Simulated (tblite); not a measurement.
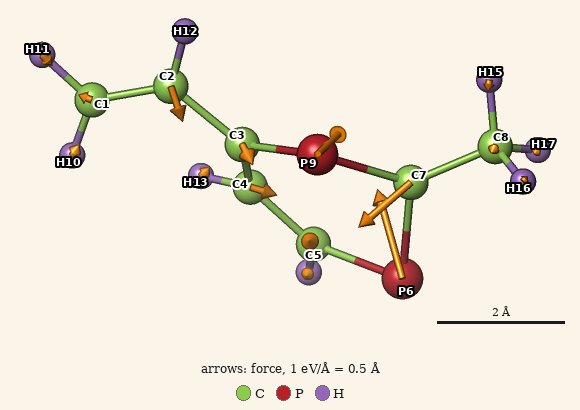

Starting geometry of C7H8P2 with the computed forces as orange arrows. The picture is a ball-and-stick view, seen from a free direction.

Computed with GFN2-xTB geometry optimisation, gas phase in tblite. 

Q: What follows when this structure is relaxed?

A: It isn't relaxed: the largest force vector, on a P atom, is 3.09 eV/Å. The final displacements follow the starting forces only in part (cosine between the two patterns 0.39). The energy falls by 146.6 kJ/mol in 54 geometry steps. The largest move after the best rigid fit is that of a P atom, 1.03 Å. By element the largest moves are P 1.03 Å, H 0.59 Å, C 0.34 Å. Among the contacts that change: C–P 1.848 → 1.742 Å, C–P 1.824 → 1.735 Å, C–C 1.416 → 1.375 Å, C–C 1.486 → 1.457 Å. Bond angles that change, for instance: P–C–P 116.2° → 129.4°, C–P–C 97.7° → 105.1°, C–P–C 97.1° → 103.3°. Among other motions, torsion angles change about C–C by about 30°. The run took 0.48 s on 1 thread of Arm Neoverse V1 (shared host).
